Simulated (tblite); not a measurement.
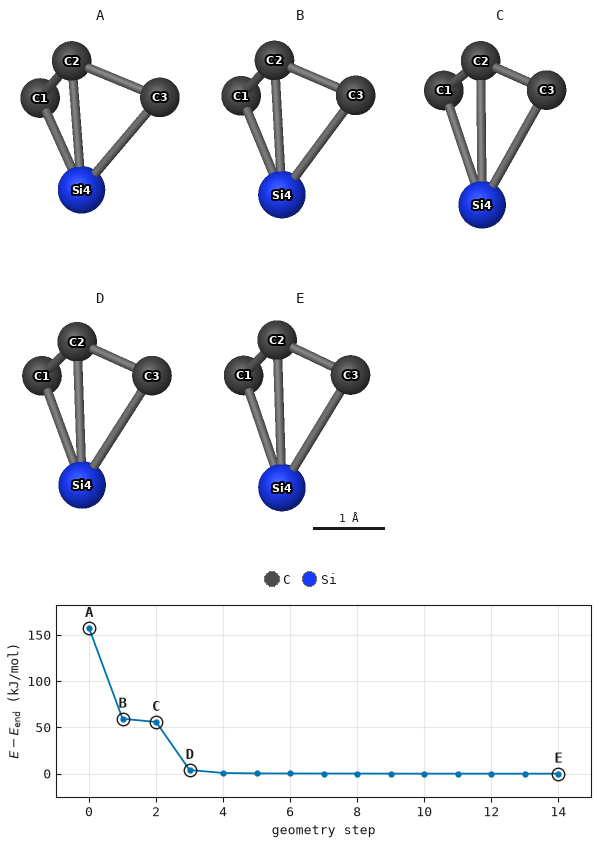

Frames of a relaxation of SiC3, marked on the history of the run. Style: ball-and-stick. Shown from a free direction.

The calculation used tblite, GFN2-xTB geometry optimisation, gas phase. 

**What happens along the run?**

The energy falls by 157.5 kJ/mol in 14 geometry steps. The largest move after the best rigid fit is that of Si4, 0.21 Å. Largest moves by element: Si 0.21 Å, C 0.17 Å. Near-neighbour distances that change, for instance: C2–Si4 1.841 → 2.099 Å, C2–C3 1.518 → 1.330 Å, C1–C2 1.493 → 1.330 Å, C1–Si4 1.878 → 2.004 Å. Among the angles between lasting bonds that change: C1–Si4–C3 88.4° → 71.8°, C2–C3–Si4 64.2° → 75.0°, C2–Si4–C3 47.9° → 37.7°. From step 0 to 1: C3 moves most (0.07 Å), energy −98.1 kJ/mol. From step 1 to 2: C3 moves most (0.16 Å), energy −3.46 kJ/mol. From step 2 to 3: C3 moves most (0.10 Å), energy −51.9 kJ/mol. From step 3 to 14: Si4 moves most (0.04 Å), energy −3.96 kJ/mol.

```json
{"step": "0", "E − E(0), kJ/mol": "0.00"}
{"step": "1", "E − E(0), kJ/mol": "-98.12"}
{"step": "2", "E − E(0), kJ/mol": "-101.58"}
{"step": "3", "E − E(0), kJ/mol": "-153.52"}
{"step": "4", "E − E(0), kJ/mol": "-156.73"}
{"step": "5", "E − E(0), kJ/mol": "-157.21"}
{"step": "6", "E − E(0), kJ/mol": "-157.26"}
{"step": "7", "E − E(0), kJ/mol": "-157.32"}
{"step": "8", "E − E(0), kJ/mol": "-157.36"}
{"step": "9", "E − E(0), kJ/mol": "-157.44"}
{"step": "10", "E − E(0), kJ/mol": "-157.47"}
{"step": "11", "E − E(0), kJ/mol": "-157.48"}
{"step": "12", "E − E(0), kJ/mol": "-157.48"}
{"step": "13", "E − E(0), kJ/mol": "-157.48"}
{"step": "14", "E − E(0), kJ/mol": "-157.48"}
```

The GFN2-xTB geometry optimisation behind this (4 atoms in its input) took 0.04 s (wall time) on one thread of AMD EPYC 7R43, with a peak memory of 0.18 GiB. The host was shared with other jobs.
